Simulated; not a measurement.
# Carriers in GaAs, part 2 of 3

How do electrons and holes move in GaAs? Find the band edges, their curvature and the transport coefficients against doping.

DFT r2SCAN, scalar-relativistic, plane waves, PAW; PAW set soft_1.

So far, gap on the ground-state mesh (eV): step 2 (a first look on a coarse mesh) 1.02; step 3 (relaxing cell and atoms, k-mesh 8×8×8, smearing width 0.02 eV) 0.970. The relaxed cell has a = 5.665 Å (conventional setting).

### 5. Bands over the whole zone

A mesh of 18×18×18 points at fixed density shows where the extrema lie and feeds the interpolation.

File input.yaml:

```yaml
crystal:
  lattice:
    - [0.0, 2.8326378065, 2.8326378065]
    - [2.8326378065, 0.0, 2.8326378065]
    - [2.8326378065, 2.8326378065, 0.0]
  atoms:
    - { symbol: As, position: [0.0, 0.0, 0.0] }
    - { symbol: Ga, position: [0.25, 0.25, 0.25] }
kpoints:
  mp_grid: { grid: [8, 8, 8] }
  band_path:
    path:
      - [[0.0, 0.0, 0.0], [-0.5, -0.5, 0.0], [-0.375, -0.375, 0.25]]
      - [[-0.375, 0.0, 0.375], [0.0, 0.0, 0.0], [0.0, 0.0, 0.5], [-0.5, -0.25, 0.25], [-0.5, -0.5, 0.0]]
    npoints: 8
hamiltonian:
  xc: r2scan
  pseudopotentials: { kind: paw, paw: { folder: soft_1 } }
scf:
  occupations: { method: gaussian, width: 0.01 }
  n_extra_bands: 8
output:
  eigenvalues: true
  boltztrap: { nscf_kmesh: [18, 18, 18] }
checkpoint:
  read: start.run
  write: ck
  compress: false
  write_wavefunctions: false
  write_every: 100000
```

The run is started by

```
$ dft run input.yaml --threads 4 --pin off --max-ram 9216MiB --backend cpu --events-out ev --progress --plain --runs-dir out
```

Numbers of over 12 decimals in the logs are rounded to 6 here.

Output:

```text
[...]
Crystal: 2 atoms, lattice volume = 45.457 Å³
Basis set: ecut = 500 eV, 1139 PW (Γ), exchange–correlation on 120×120×120 points (64 copies of the dense FFT grid, shifted against one another)
Bands: 22, of which v1, the nominal top of the filled ones, is band 14 counted from 1 (13 counted from 0)
Symmetry: 24 space group operations
[...]
k-points: 29 of 512 (time reversal used)
[...]
Stability of the state it starts from, as read at its close in the unpolarized treatment: not read negative (Ritz values of 1 − χ₀K, real part plus size of imaginary part, from 1.0 to 1.6, by its mixing steps under the symmetry group of the SCF that read it)
[...]
SCF iter   1: F=—  HF=-8655.770116 eV  |F-HF|=—  |Δ(HF+E_count)|=         —  Δρ=2.71e-7  dr2=2.64e-11  dr2_τ=1.80e-12  ethr=1.10e-7  ⟨swp⟩=3.0  Hψ=4850  notcnv=0
eigensolver tolerance schedule: the retry pair's looser diagonalisation over-reported the residual by 1167628.39 of it (diagonalisation noise at an unbounded share of the residual, at the tolerance the schedule requests for it); recorded, not acted on — ethr = c·dr2/N_el stays at c = 1.0e-1
[...]
SCF iter   2: F=-8655.770116 eV  HF=-8655.770116 eV  |F-HF|=2.91e-11  |Δ(HF+E_count)|=   2.05e-8  Δρ=2.18e-7  dr2=2.69e-11  dr2_τ=2.04e-12  ethr=1.00e-12  ⟨swp⟩=4.9  Hψ=2168  notcnv=0
SCF 1 converged in 2 iterations: F = -8655.770116 eV  dr2 = 2.69e-11
[...]
NSCF: frozen V_eff on 50 k-points
[...]
SCF converged after 2 iterations
Free energy (F): -8655.770116 eV
[...]
Internal energy: -8655.770116 eV  (E = F + TS)
E sigma→0 (E₀):  -8655.770116 eV
Fermi energy:    8.079517 eV
[...]
--- Band table (eV; the first three rows and the last of 29) ---
  k-point 0: bands = [... 10 lower, -5.5645, 7.5945, 7.5945, 7.5945, 8.5644, 11.6459, 11.6459, 11.6459, ... 4 higher]
  k-point 1: bands = [... 10 lower, -5.3735, 5.6878, 7.3546, 7.3546, 9.5535, 12.0043, 12.0043, 12.1603, ... 4 higher]
  k-point 2: bands = [... 10 lower, -4.8423, 3.4219, 6.9004, 6.9004, 9.4112, 12.5443, 12.5443, 14.0294, ... 4 higher]
  k-point 28: bands = [... 10 lower, -2.9085, 0.8395, 3.9840, 4.1918, 12.6010, 12.6619, 13.4952, 14.0880, ... 4 higher]
```

Wall time 8 s (4 threads of Arm Neoverse V2, shared host); peak memory 0.46 GiB.

Electronic bands along the path, in eV, zero at the Fermi level of the run; v1 is the highest filled band, c1 the lowest empty one:

| point | v3 | v2 | v1 | c1 | c2 | c3 | c4 |
| --- | --- | --- | --- | --- | --- | --- | --- |
| Γ | -0.48 | -0.48 | -0.48 | 0.48 | 3.57 | 3.57 | 3.57 |
| X | -7.44 | -3.24 | -3.24 | 1.29 | 1.48 | 10.35 | 10.35 |
| U | -7.24 | -4.42 | -2.81 | 1.80 | 4.54 | 8.04 | 8.10 |
| jump to K | -7.24 | -4.42 | -2.81 | 1.80 | 4.54 | 8.04 | 8.10 |
| Γ | -0.48 | -0.48 | -0.48 | 0.48 | 3.57 | 3.57 | 3.57 |
| L | -7.26 | -1.66 | -1.66 | 0.87 | 4.51 | 4.51 | 7.81 |
| W | -7.24 | -4.10 | -3.89 | 4.52 | 4.58 | 5.42 | 6.01 |
| X | -7.44 | -3.24 | -3.24 | 1.29 | 1.48 | 10.35 | 10.35 |

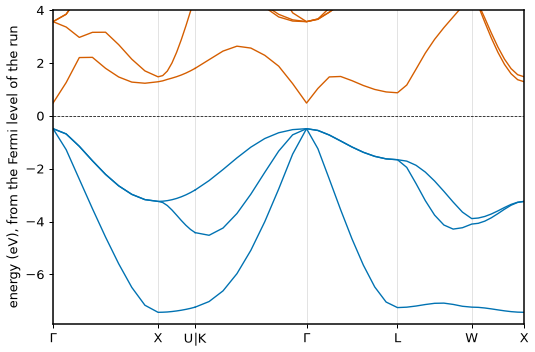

Electronic bands along the path; lines of filled and empty bands in two colours.

The path shows a direct gap of 0.97 eV (valence top at Γ, conduction bottom at Γ).

### 6. Locating the extrema

An extremum need not lie on a mesh point. Small steps around each candidate give slope and curvature, and a Newton step moves towards the true extremum.

input.yaml, the sections that differ from step 5:

```yaml
kpoints:
  mp_grid: { grid: [8, 8, 8] }
output:
  eigenvalues: true
  eigenstates:
    kpoints:
      - [0.0, 0.444444444, 0.444444444]
      - [0.0, 0.468500706, 0.468500706]
      - [0.024056261, 0.444444444, 0.468500706]
      - [0.024056261, 0.468500706, 0.444444444]
      - [0.017010345, 0.46145479, 0.478465135]
      - [-0.017010345, 0.46145479, 0.444444444]
      - [0.017010345, 0.478465135, 0.46145479]
      - [-0.017010345, 0.444444444, 0.46145479]
      - [0.034020691, 0.46145479, 0.46145479]
      - [0.0, 0.427434099, 0.46145479]
      - [0.0, 0.420388183, 0.420388183]
      - [-0.024056261, 0.444444444, 0.420388183]
      - [-0.024056261, 0.420388183, 0.444444444]
      - [-0.017010345, 0.427434099, 0.410423754]
      - [0.017010345, 0.427434099, 0.444444444]
      - [-0.017010345, 0.410423754, 0.427434099]
      - [0.017010345, 0.444444444, 0.427434099]
      - [-0.034020691, 0.427434099, 0.427434099]
      - [0.0, 0.46145479, 0.427434099]
# crystal, hamiltonian, scf, checkpoint: as in step 5
```

Output:

```text
[...]
Crystal: 2 atoms, lattice volume = 45.457 Å³
Basis set: ecut = 500 eV, 1139 PW (Γ), exchange–correlation on 120×120×120 points (64 copies of the dense FFT grid, shifted against one another)
Bands: 22, of which v1, the nominal top of the filled ones, is band 14 counted from 1 (13 counted from 0)
Symmetry: 24 space group operations
[...]
k-points: 29 of 512 (time reversal used)
[...]
SCF iter   2: F=-8655.770116 eV  HF=-8655.770116 eV  |F-HF|=2.91e-11  |Δ(HF+E_count)|=   2.05e-8  Δρ=2.18e-7  dr2=2.69e-11  dr2_τ=2.04e-12  ethr=1.00e-12  ⟨swp⟩=4.9  Hψ=2168  notcnv=0
SCF 1 converged in 2 iterations: F = -8655.770116 eV  dr2 = 2.69e-11
[...]
SCF converged after 2 iterations
Free energy (F): -8655.770116 eV
[...]
Internal energy: -8655.770116 eV  (E = F + TS)
E sigma→0 (E₀):  -8655.770116 eV
Fermi energy:    8.079517 eV
[...]
--- Band table (eV; the first three rows and the last of 29) ---
  k-point 0: bands = [... 10 lower, -5.5645, 7.5945, 7.5945, 7.5945, 8.5644, 11.6459, 11.6459, 11.6459, ... 4 higher]
  k-point 1: bands = [... 10 lower, -5.3735, 5.6878, 7.3546, 7.3546, 9.5535, 12.0043, 12.0043, 12.1603, ... 4 higher]
  k-point 2: bands = [... 10 lower, -4.8423, 3.4219, 6.9004, 6.9004, 9.4112, 12.5443, 12.5443, 14.0294, ... 4 higher]
  k-point 28: bands = [... 10 lower, -2.9085, 0.8395, 3.9840, 4.1918, 12.6010, 12.6619, 13.4952, 14.0880, ... 4 higher]
```

Run time: 2.5 s. Hardware: 4 threads; peak memory 0.43 GiB; 7.4 s of CPU time.

### 7. Search between mesh points

input.yaml, the sections that differ from step 6:

```yaml
output:
  eigenvalues: true
  eigenstates:
    kpoints:
      - [0.0, 0.425225051, 0.425225051]
      - [0.0, 0.433243805, 0.433243805]
      - [0.008018754, 0.425225051, 0.433243805]
      - [0.008018754, 0.433243805, 0.425225051]
      - [0.005670115, 0.430895166, 0.436565281]
      - [-0.005670115, 0.430895166, 0.425225051]
      - [0.005670115, 0.436565281, 0.430895166]
      - [-0.005670115, 0.425225051, 0.430895166]
      - [0.01134023, 0.430895166, 0.430895166]
      - [0.0, 0.419554936, 0.430895166]
      - [0.0, 0.417206297, 0.417206297]
      - [-0.008018754, 0.425225051, 0.417206297]
      - [-0.008018754, 0.417206297, 0.425225051]
      - [-0.005670115, 0.419554936, 0.413884821]
      - [0.005670115, 0.419554936, 0.425225051]
      - [-0.005670115, 0.413884821, 0.419554936]
      - [0.005670115, 0.425225051, 0.419554936]
      - [-0.01134023, 0.419554936, 0.419554936]
      - [0.0, 0.430895166, 0.419554936]
# crystal, kpoints, hamiltonian, scf, checkpoint: as in step 6
```

Output:

```text
[...]
Crystal: 2 atoms, lattice volume = 45.457 Å³
Basis set: ecut = 500 eV, 1139 PW (Γ), exchange–correlation on 120×120×120 points (64 copies of the dense FFT grid, shifted against one another)
Bands: 22, of which v1, the nominal top of the filled ones, is band 14 counted from 1 (13 counted from 0)
Symmetry: 24 space group operations
[...]
k-points: 29 of 512 (time reversal used)
[...]
--- Band table (eV; the first three rows and the last of 29) ---
  k-point 0: bands = [... 10 lower, -5.5645, 7.5945, 7.5945, 7.5945, 8.5644, 11.6459, 11.6459, 11.6459, ... 4 higher]
  k-point 1: bands = [... 10 lower, -5.3735, 5.6878, 7.3546, 7.3546, 9.5535, 12.0043, 12.0043, 12.1603, ... 4 higher]
  k-point 2: bands = [... 10 lower, -4.8423, 3.4219, 6.9004, 6.9004, 9.4112, 12.5443, 12.5443, 14.0294, ... 4 higher]
  k-point 28: bands = [... 10 lower, -2.9085, 0.8395, 3.9840, 4.1918, 12.6010, 12.6619, 13.4952, 14.0880, ... 4 higher]
[key lines of the parts left out:]
SCF converged after 2 iterations
Free energy (F): -8655.770116 eV
Fermi energy:    8.079517 eV
```

Elapsed: 2.5 s, on 4 threads; peak memory 0.43 GiB.

### 8. Effective masses

The curvature is taken from levels at small steps around each extremum, in 13 directions and at two step lengths.

input.yaml, the sections that differ from step 7:

```yaml
output:
  eigenvalues: true
  eigenstates:
    kpoints:
      - [0.0, 0.0, 0.0]
      - [0.0, 0.003606626, 0.003606626]
      - [0.003606626, 0.0, 0.003606626]
      - [0.003606626, 0.003606626, 0.0]
      - [0.00255027, 0.00255027, 0.00510054]
      - [-0.00255027, 0.00255027, 0.0]
      - [0.00255027, 0.00510054, 0.00255027]
      - [-0.00255027, 0.0, 0.00255027]
      [... 204 more points cut here ...]
# crystal, kpoints, hamiltonian, scf, checkpoint: as in step 7
```

Output:

```text
[...]
Crystal: 2 atoms, lattice volume = 45.457 Å³
Basis set: ecut = 500 eV, 1139 PW (Γ), exchange–correlation on 120×120×120 points (64 copies of the dense FFT grid, shifted against one another)
Bands: 22, of which v1, the nominal top of the filled ones, is band 14 counted from 1 (13 counted from 0)
Symmetry: 24 space group operations
[...]
k-points: 29 of 512 (time reversal used)
[...]
SCF iter   2: F=-8655.770116 eV  HF=-8655.770116 eV  |F-HF|=2.91e-11  |Δ(HF+E_count)|=   2.05e-8  Δρ=2.18e-7  dr2=2.69e-11  dr2_τ=2.04e-12  ethr=1.00e-12  ⟨swp⟩=4.9  Hψ=2168  notcnv=0
SCF 1 converged in 2 iterations: F = -8655.770116 eV  dr2 = 2.69e-11
[...]
SCF converged after 2 iterations
Free energy (F): -8655.770116 eV
[...]
Internal energy: -8655.770116 eV  (E = F + TS)
E sigma→0 (E₀):  -8655.770116 eV
Fermi energy:    8.079517 eV
[...]
--- Band table (eV; the first three rows and the last of 29) ---
  k-point 0: bands = [... 10 lower, -5.5645, 7.5945, 7.5945, 7.5945, 8.5644, 11.6459, 11.6459, 11.6459, ... 4 higher]
  k-point 1: bands = [... 10 lower, -5.3735, 5.6878, 7.3546, 7.3546, 9.5535, 12.0043, 12.0043, 12.1603, ... 4 higher]
  k-point 2: bands = [... 10 lower, -4.8423, 3.4219, 6.9004, 6.9004, 9.4112, 12.5443, 12.5443, 14.0294, ... 4 higher]
  k-point 28: bands = [... 10 lower, -2.9085, 0.8395, 3.9840, 4.1918, 12.6010, 12.6619, 13.4952, 14.0880, ... 4 higher]
```

Wall time 8.5 s (4 threads); peak memory 0.47 GiB; 29 s of CPU time.

Numbers from this step:

```
gap                             : 0.9699 eV
least direct gap at the extrema : 0.9699 eV
```

Principal masses from central differences at 0.008 and 0.03 1/Å; none where several bands meet, where no mass tensor could be fitted or where the gap at the point is too small for a parabola. Band extrema:

| band | point | k1 | k2 | k3 | valleys in the zone | degeneracy | E - E_VBM (eV) | direct gap there (eV) | m1 (m_e) | m2 (m_e) | m3 (m_e) | DOS mass of one valley (m_e) | conductivity mass (m_e) | non-parabolicity (1/eV) |
| --- | --- | --- | --- | --- | --- | --- | --- | --- | --- | --- | --- | --- | --- | --- |
| conduction | Γ | 0 | 0 | 0 | 1 | 1 | 0.9699 | 0.9699 | 0.0512 | 0.0512 | 0.0512 | 0.0512 | 0.0512 | 1.1 |
| conduction | L | 0 | 0 | -0.5 | 4 | 1 | 1.359 | 2.534 | 0.109 | 0.109 | 1.72 | 0.274 | 0.159 | 0.31 |
| conduction | Γ-X 0.85 | 0 | 0.4245 | 0.4245 | 6 | 1 | 1.717 | 4.371 | 0.215 | 0.215 | 1.01 | 0.36 | 0.291 | - |
| valence | Γ | 0 | 0 | 0 | 1 | 3 | 0 | 0.9699 | - | - | - | - | - | - |

Cartesian directions of the cell. Directional masses, by row:

| band | point | branch from the edge | offset from the edge (eV) | m along 100 (m_e) | m along 010 (m_e) | m along 001 (m_e) | m along 110 (m_e) | m along 101 (m_e) | m along 011 (m_e) | m along 111 (m_e) |
| --- | --- | --- | --- | --- | --- | --- | --- | --- | --- | --- |
| conduction | Γ | 1 | 0 | 0.0511 | 0.0511 | 0.0511 | 0.0512 | 0.0512 | 0.0512 | 0.0512 |
| conduction | L | 1 | 0 | 0.159 | 0.159 | 0.159 | 0.291 | 0.109 | 0.109 | 0.122 |
| conduction | Γ-X 0.85 | 1 | 0 | 1.02 | 0.215 | 0.215 | 0.354 | 0.354 | 0.215 | 0.291 |
| valence | Γ | 1 | 0 | 0.341 | 0.341 | 0.341 | 2.34 | 2.34 | 2.34 | 0.794 |
| valence | Γ | 2 | 0 | 0.341 | 0.341 | 0.341 | 0.341 | 0.341 | 0.341 | 0.794 |
| valence | Γ | 3 | 0 | 0.0507 | 0.0507 | 0.0507 | 0.045 | 0.045 | 0.045 | 0.0434 |

Band alignment, in eV, zero at the valence-band maximum:

|  | energy (eV) |
| --- | --- |
| conduction Γ | 0.97 |
| conduction L | 1.36 |
| conduction Γ-X 0.85 | 1.72 |
| valence Γ | 0.00 |
| valence Γ | 0.00 |
| valence Γ | 0.00 |

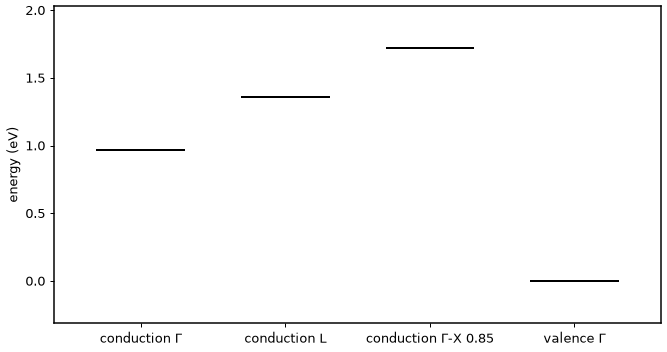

Band alignment.

The refined gap is 0.970 eV, within a few meV of the value on the ground-state mesh. The valence top is threefold here, which spin–orbit coupling would split.

(Part 2 of 3 ends here.)

[Launcher and loader lines and one remark on files are left out of these logs.]

[Logs are printed without paths, hosts, clocks, repeated set-up lines and the standing remarks that a program may print on its own settings, such as how far it seeks lower states.]

[Hosts, paths, dates, database ids (printed as entryN), source tags and the programs' standing remarks are cut or masked in the printed files.]
